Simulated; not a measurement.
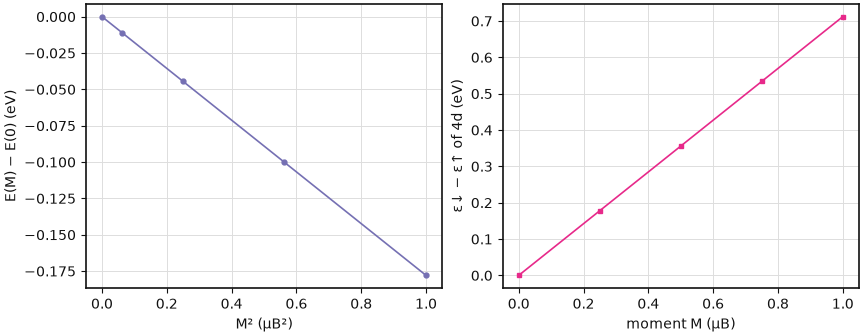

For Pd⁺ in [Kr] 4d9, the spin moment of the 4d shell is fixed at a series of values. Method: non-relativistic Kohn-Sham, TPSS, spin-polarised, spherical densities, point nucleus; computed with the in-house radial solver. The plot shows the energy and the exchange splitting.

### What is the spin-polarisation energy, and which exchange integral follows?

The energy falls with the moment, to −0.178 eV at M = 1 μB, the largest moment run; with one electron or hole in the shell the exact energy would hardly depend on M, so most of the fall is the functional's fractional-spin error. A fit E = −I M²/4 gives an exchange integral I of about 0.71 eV, and the exchange splitting grows nearly in proportion to M, to 0.712 eV (0.71 eV per μB).

Timing: 5 timed runs behind this took 0.16 s of wall time each, on one thread (processor not recorded).
